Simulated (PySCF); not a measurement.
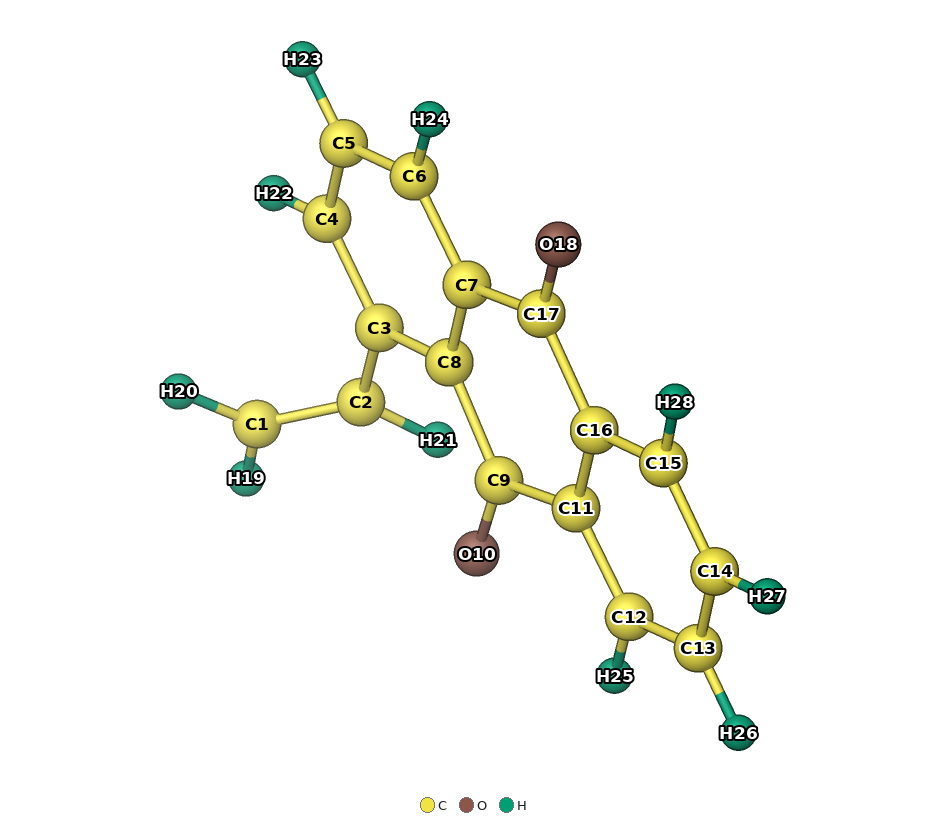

Computed geometry: GFN2-xTB optimisation. No frequency run is at hand to confirm it as a minimum. Properties computed with delta-SCF UKS SCAN, pcX-2 on the ionised atom, pcseg-1 elsewhere, spin-free X2C (atomic blocks) (PySCF 2.14.0).

Give the core-electron binding energies (to vacuum) of C7 1s, O10 1s, O18 1s.

```csv
atom,level,binding energy (eV)
C7,1s,290.5
O10,1s,536.7
O18,1s,536.7
```

Timing: the PySCF run behind this (28 atoms in its input) took 4.7 min of wall time on one thread of AMD EPYC 7R43, with a peak memory of 0.65 GiB. The host was shared with other jobs, which can slow a run.
